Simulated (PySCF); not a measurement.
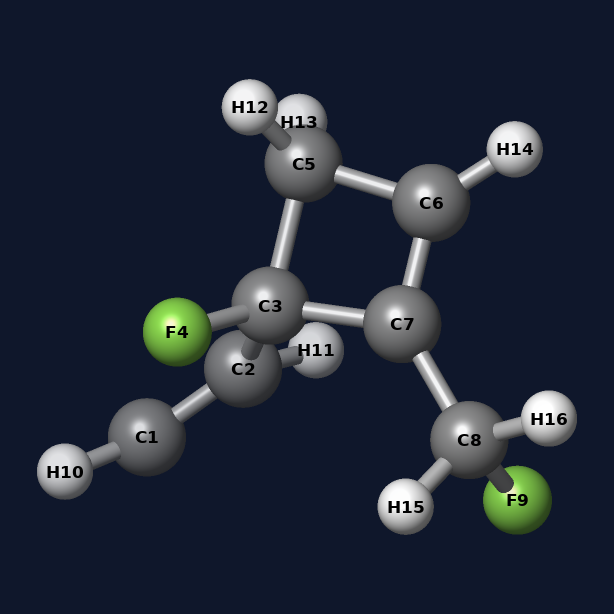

The species is neutral and a spin doublet. The geometry was computed by an optimisation with GFN2-xTB. No frequency run is at hand to confirm it as a minimum. Level of theory: UKS B3LYP, pcH-1 on C F H, non-relativistic (PySCF 2.14.0). Fermi-contact and spin-dipolar terms alone, no spin-orbit part.

Which nucleus has the largest dipolar (anisotropic) hyperfine coupling?

13C at C1: principal values −82.3, −60.5, 142.8 MHz.

List the isotropic and dipolar parts for the nuclei with the largest dipolar parts, one of each equivalent set.

```json
{"atom": "C1", "isotope": "13C", "a_iso (MHz)": "312.3", "dipolar part (MHz)": "−82.3, −60.5, 142.8"}
{"atom": "H10", "isotope": "1H", "a_iso (MHz)": "35.7", "dipolar part (MHz)": "−32.7, −7.3, 40.0"}
{"atom": "C2", "isotope": "13C", "a_iso (MHz)": "−13.7", "dipolar part (MHz)": "−18.8, 2.2, 16.6"}
{"atom": "C3", "isotope": "13C", "a_iso (MHz)": "79.5", "dipolar part (MHz)": "−9.0, −8.8, 17.9"}
{"atom": "H11", "isotope": "1H", "a_iso (MHz)": "117.1", "dipolar part (MHz)": "−6.2, −5.3, 11.5"}
{"atom": "F4", "isotope": "19F", "a_iso (MHz)": "11.2", "dipolar part (MHz)": "−6.3, 0.2, 6.1"}
{"atom": "H13", "isotope": "1H", "a_iso (MHz)": "0.6", "dipolar part (MHz)": "−1.2, −1.1, 2.3"}
{"atom": "C6", "isotope": "13C", "a_iso (MHz)": "4.3", "dipolar part (MHz)": "−1.3, −0.7, 2.0"}
```

Cost: the PySCF run behind this (16 atoms in its input) needed 2.3 min of wall time on one thread (processor not recorded).
